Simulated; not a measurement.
## C₂H₈Si₂: a changed input and its effect

System: C₂H₈Si₂, SMILES CC1[SiH2][SiH2]1.
Method of the first run: RKS PBE-D4/def2-TZVPP.

The geometry comes from this level: PBE0-D4/def2-TZVP. Text and figures count atoms from 1; the logs count them from 0 in places.

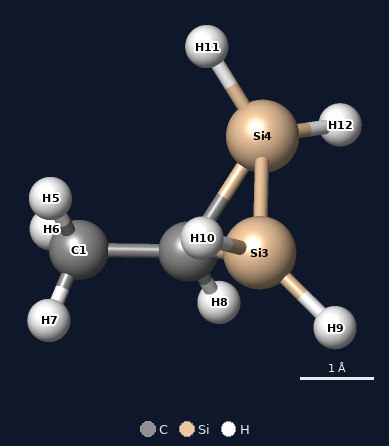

**Figure 1.** The input geometry (ball-and-stick view, seen at a tilt; atoms are numbered from 1 in the order of the input).

### Input, the first run
```yaml
crystal:
  periodic: [false, false, false]
  atoms:
    - {symbol: C, position_ang: [-0.883209, 1.160147, -0.636479]}
    - {symbol: C, position_ang: [-0.446201, 0.078180, 0.332727]}
    - {symbol: Si, position_ang: [1.356994, -0.077320, 0.921979]}
    - {symbol: Si, position_ang: [0.211473, -1.604486, -0.266454]}
    - {symbol: H, position_ang: [-0.173359, 1.268851, -1.460723]}
    - {symbol: H, position_ang: [-1.857769, 0.932935, -1.078364]}
    - {symbol: H, position_ang: [-0.956574, 2.134092, -0.143828]}
    - {symbol: H, position_ang: [-1.137967, -0.053063, 1.168235]}
    - {symbol: H, position_ang: [1.593428, -0.162896, 2.383196]}
    - {symbol: H, position_ang: [2.328938, 0.802736, 0.228500]}
    - {symbol: H, position_ang: [0.443468, -1.710843, -1.727602]}
    - {symbol: H, position_ang: [-0.402320, -2.823633, 0.312615]}
basis:
  gaussian: {orbitals: def2-TZVPP}
hamiltonian: {xc: pbe, dispersion: d4}
output: {forces: true, orbitals: {seedname: orbitals}}
```

Command:
```bash
dft run in.yaml --threads 4 --pin off --events-out ev --progress --plain --max-ram 10444MiB
```

Hardware: 4 threads of AMD EPYC, 163 GiB of memory available, shared host.

### Output (the first run)
```
Functional definition: PBE
  parameter kappa = 0.804
  parameter beta = 0.06672455060314922
  exchange = pbe_x(kappa = kappa, mu = beta*pi^2/3)
  correlation = pbe_c(beta = beta)
1408 factors; their error is unknown
mean field evaluation 1: about -17933.6851 eV, gradient 7.7e1 eV
mean field evaluation 2: about -17869.9325 eV, gradient 1.6e2 eV
mean field evaluation 4: about -17948.0769 eV, gradient 1.2e1 eV
mean field evaluation 8: about -17948.4569 eV, gradient 2.4e-1 eV
mean field evaluation 16: about -17948.4100 eV, gradient 4.5e-4 eV
mean field -17948.40996511 eV, -659.5919003484 hartree, gradient 2.9e-5 eV, S^2 0.000000; 0 other end points of the search recorded, 0 dependent functions left out
the calculation of the forces begins
reference -17948.41001460 eV, -659.5919021672 hartree; 24, 24 occupied and 234, 234 virtual orbitals, 1408 factors
Total energy: -17948.68127207 eV, -659.6018706953 hartree
Atom 0 at    -0.883209     1.160147    -0.636479 Å, force     0.001553    -0.009536     0.010805 eV/Å
Atom 1 at    -0.446201     0.078180     0.332727 Å, force    -0.039073     0.037487    -0.010549 eV/Å
Atom 2 at     1.356994    -0.077320     0.921979 Å, force     0.135501     0.014466     0.071437 eV/Å
Atom 3 at     0.211473    -1.604486    -0.266454 Å, force     0.016651    -0.143925    -0.051700 eV/Å
Atom 4 at    -0.173359     1.268851    -1.460723 Å, force     0.133260     0.027920    -0.164339 eV/Å
Atom 5 at    -1.857769     0.932935    -1.078364 Å, force    -0.195306    -0.039860    -0.094564 eV/Å
Atom 6 at    -0.956574     2.134092    -0.143828 Å, force    -0.015429     0.199908     0.092026 eV/Å
Atom 7 at    -1.137967    -0.053063     1.168235 Å, force    -0.132658    -0.023323     0.157795 eV/Å
Atom 8 at     1.593428    -0.162896     2.383196 Å, force     0.027934    -0.013857     0.159134 eV/Å
Atom 9 at     2.328938     0.802736     0.228500 Å, force     0.101733     0.091484    -0.079607 eV/Å
Atom 10 at     0.443468    -1.710843    -1.727602 Å, force     0.028492    -0.006138    -0.155578 eV/Å
Atom 11 at    -0.402320    -2.823633     0.312615 Å, force    -0.062658    -0.134625     0.065139 eV/Å
Dipole moment:    -0.118916     0.081243     0.010218 e Å
```

The input of the second run differs as follows (lines with − go, lines with + come):
```diff
-hamiltonian: {xc: pbe, dispersion: d4}
+hamiltonian: {xc: {name: wB97M-V}}
```

Predict how the results change.

The total energies belong to different models, so their difference says nothing on which is more stable or more accurate. The largest force goes from 0.221 to 0.282 eV/Å. The HOMO goes from −5.63 to −8.62 eV. The LUMO goes from −0.97 to 1.49 eV. The dipole moment goes from 0.69 to 0.52 D. On the same kind of shared host the second run took about 4 times as long.

### Output (the second run)
```
Functional definition: wB97M-V
  parameter omega = 0.3/bohr
  parameter cx = 0.15
  parameter cx01 = 1.007
  parameter cx10 = 0.259
  parameter css00 = 0.443
  parameter css04 = -1.437
  parameter css10 = -4.535
  parameter css20 = -3.390
  parameter css43 = 4.278
  parameter cos00 = 1.000
  parameter cos10 = 1.358
  parameter cos20 = 2.924
  parameter cos21 = -8.812
  parameter cos60 = -1.390
  parameter cos61 = 9.142
  parameter b = 6.0
  parameter c = 0.01
  gx(w, u) = 1 - cx + cx01*u + cx10*w
  gss(w, u) = css00 + css04*u^4 + css10*w + css20*w^2 + css43*w^4*u^3
  gos(w, u) = cos00 + cos10*w + (cos20 + cos21*u)*w^2 + (cos60 + cos61*u)*w^6
  exchange = spin_sum(e_x_unif_sr(omega)*gx(b97_w, b97_u_x)) + cx*exact_x_sr(omega) + exact_x_lr(omega)
  correlation = spin_sum(e_c_pw_mod_same_spin*gss(b97_w, b97_u_same))
      + integral(e_c_pw_mod_opposite_spin*gos(b97_w_opposite, b97_u_opposite)) + vv10(b, c)
1414 factors; their error is unknown
350 factors; integrals over basis functions are off by at most 1.1e-5 eV
mean field evaluation 1: about -17951.7502 eV, gradient 4.7e1 eV
mean field evaluation 2: about -17952.0502 eV, gradient 4.5e1 eV
mean field evaluation 4: about -17957.0343 eV, gradient 1.5e0 eV
mean field evaluation 8: about -17957.0532 eV, gradient 7.5e-2 eV
mean field evaluation 16: about -17957.0469 eV, gradient 1.3e-4 eV
mean field -17957.04687059 eV, -659.9093007706 hartree, gradient 3.6e-5 eV, S^2 0.000000; 0 other end points of the search recorded, 0 dependent functions left out
the calculation of the forces begins
reference -17957.04692812 eV, -659.9093028848 hartree; 24, 24 occupied and 234, 234 virtual orbitals, 1414 factors
Total energy: -17957.04692812 eV, -659.9093028848 hartree
Atom 0 at    -0.883209     1.160147    -0.636479 Å, force    -0.084236     0.169331    -0.136355 eV/Å
Atom 1 at    -0.446201     0.078180     0.332727 Å, force     0.085652    -0.202244     0.177299 eV/Å
Atom 2 at     1.356994    -0.077320     0.921979 Å, force     0.055084     0.052422     0.044477 eV/Å
Atom 3 at     0.211473    -1.604486    -0.266454 Å, force    -0.033767    -0.065985    -0.047554 eV/Å
Atom 4 at    -0.173359     1.268851    -1.460723 Å, force    -0.040711    -0.008585     0.050345 eV/Å
Atom 5 at    -1.857769     0.932935    -1.078364 Å, force     0.078364     0.025303     0.028137 eV/Å
Atom 6 at    -0.956574     2.134092    -0.143828 Å, force     0.004980    -0.072490    -0.047906 eV/Å
Atom 7 at    -1.137967    -0.053063     1.168235 Å, force     0.047374     0.014020    -0.063746 eV/Å
Atom 8 at     1.593428    -0.162896     2.383196 Å, force    -0.029969     0.015564    -0.171079 eV/Å
Atom 9 at     2.328938     0.802736     0.228500 Å, force    -0.115740    -0.090571     0.076034 eV/Å
Atom 10 at     0.443468    -1.710843    -1.727602 Å, force    -0.033952     0.018469     0.160898 eV/Å
Atom 11 at    -0.402320    -2.823633     0.312615 Å, force     0.066922     0.144766    -0.070551 eV/Å
Dipole moment:    -0.090898     0.055999     0.015652 e Å
```

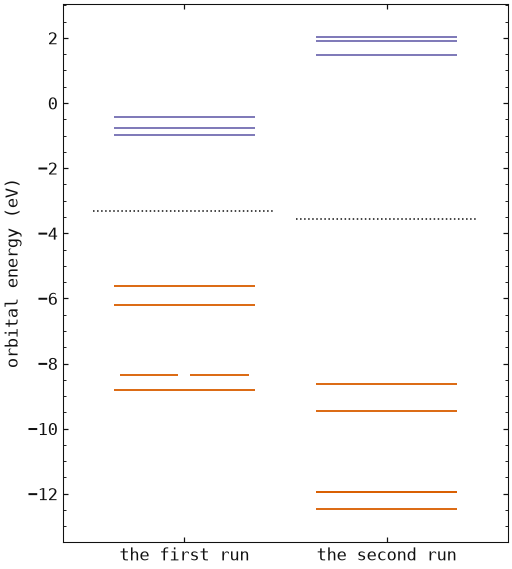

**Figure 2.** The five highest filled and three lowest empty orbital energies of the two runs; the dotted lines part filled from empty levels. The HOMO–LUMO gap is 4.66 eV in the first run and 10.11 eV in the second run.

### The two runs side by side

```tsv
quantity	the first run	the second run
outcome	converged	converged
total energy (hartree)	−659.601871	−659.909303
HOMO (eV)	−5.63	−8.62
LUMO (eV)	−0.97	1.49
dipole moment (D)	0.69	0.52
largest force (eV/Å)	0.221	0.282
basis functions	258	258
wall time (shared host)	2.8 s	11 s
```
